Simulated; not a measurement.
# C$_{2}$H$_{7}$Al$_{2}$Cl: what the fields show

Input

```
crystal:
  periodic: [false, false, false]
  atoms:
    - { symbol: C, position_ang: [-1.6541, 0.2327, 1.074] }
    - { symbol: Al, position_ang: [-0.0162, -0.0212, 0.0539] }
    - { symbol: Al, position_ang: [1.7143, 1.7361, 0.0235] }
    - { symbol: C, position_ang: [0.3387, -1.7034, -0.9521] }
    - { symbol: Cl, position_ang: [0.5024, -1.3546, -2.6896] }
    - { symbol: H, position_ang: [-2.2169, 1.1916, 0.6617] }
    - { symbol: H, position_ang: [-1.4427, 0.4327, 2.1399] }
    - { symbol: H, position_ang: [-2.3218, -0.5912, 0.941] }
    - { symbol: H, position_ang: [3.08072, 1.55457, -0.85421] }
    - { symbol: H, position_ang: [1.46804, 3.1319, 0.78338] }
    - { symbol: H, position_ang: [1.1519, -2.233, -0.533] }
    - { symbol: H, position_ang: [-0.6058, -2.3574, -0.8093] }
basis:
  gaussian: { orbitals: "6-31G" }
hamiltonian:
  xc: r2scan
  dispersion: d4
relax:
  f_tol: 0.015
  max_steps: 40
output:
  orbitals: {}
```

Command:

```sh
dft run input.yaml --threads 1 --pin off --max-ram 2048MiB --backend cpu --events-out ev --progress --plain --runs-dir out
```

The fields are those of the relaxed geometry.

These are results of RKS r2SCAN-D4/6-31G, not measurements.

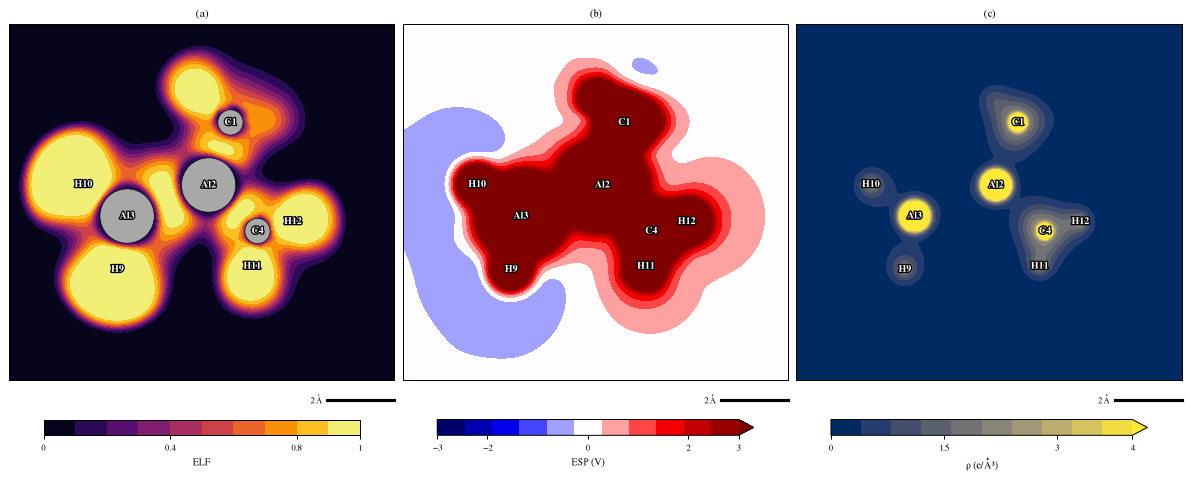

Figure 1. (a) ELF; (b) molecular electrostatic potential; (c) total electron density on the plane of atoms C1, Al2 and Al3. Grey discs cover the atomic cores in the ELF map.

Question: Interpret the plot.

Answer:
- The plane passes through C, Al and H nuclei.
- C–Al (1.98 Å): ρ at the midpoint is about 0.63 e/Å³; the ELF peaks at about 0.95 between the atoms: a shared but strongly polarised pair.
- Al–Al (2.60 Å): the density is about 0.35 e/Å³ at the midpoint; the ELF peaks at about 1 between the atoms: a shared electron pair.
- C–H (1.09 Å): the density is about 1.9 e/Å³ at the midpoint; the ELF climbs to about 1 towards the hydrogen, as it does in any bond to H (an ordinary covalent bond to hydrogen).
- Al–H (1.62 Å): the density is about 0.44 e/Å³ at the midpoint; the ELF climbs to about 1 towards the hydrogen.
- In this plane, outside the dense part of the molecule, the potential is most negative (−0.7 V) near H9.

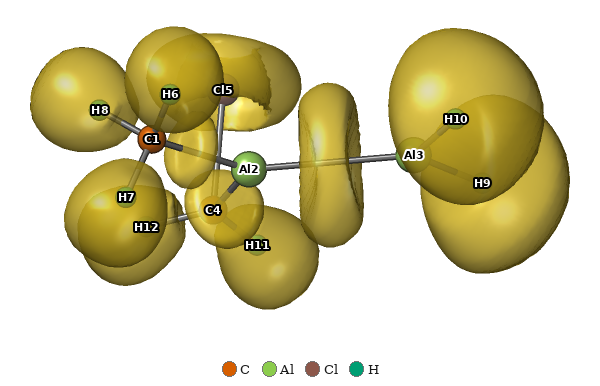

Figure 2. Isosurface of the electron localisation function at 0.85 (yellow), seen from one side. Only the valence region is drawn (cores and ρ < 0.01 e/Å³ removed).

Question: Describe the localisation domains.

Answer: The ELF exceeds this value in one region between bonded Al–Al atoms (shared pairs), one region between bonded Al–C atoms (shared pairs), seven regions around hydrogen nuclei, one lobe of the valence shell of C pointing towards Al (polar bonds) and one region wrapped around Cl (its valence shell).


C–Cl (1.98 Å): the ELF peaks at about 0.80 between the atoms, as expected for a shared electron pair.

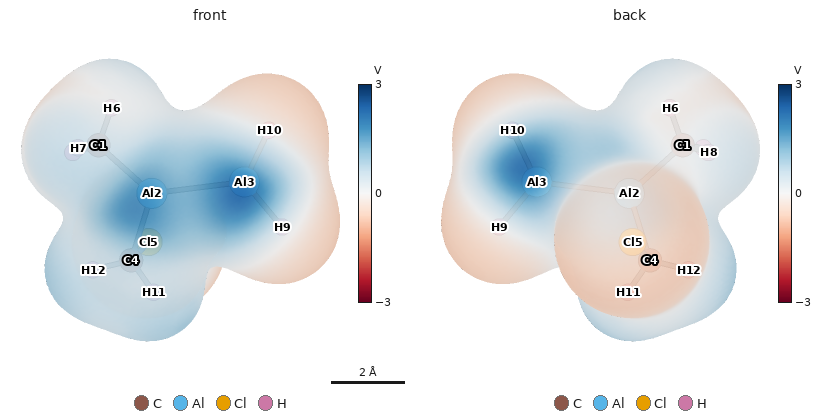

Figure 3. The electrostatic potential painted on the density surface at 0.001 e/bohr³, seen from the front and from behind; the colour scale runs from red (negative) to blue (positive).

Question: Describe the electrostatic potential map.

Answer: The most negative region (about −0.7 V, or −16 kcal/mol for a unit charge) lies over Cl5, the most positive (about +2.2 V, or +51 kcal/mol for a unit charge) over Al3.

Cost: the r2SCAN-D4/6-31G relaxation behind this (12 atoms in its input) took 2.9 min on one thread (processor not recorded). The program was a development build.
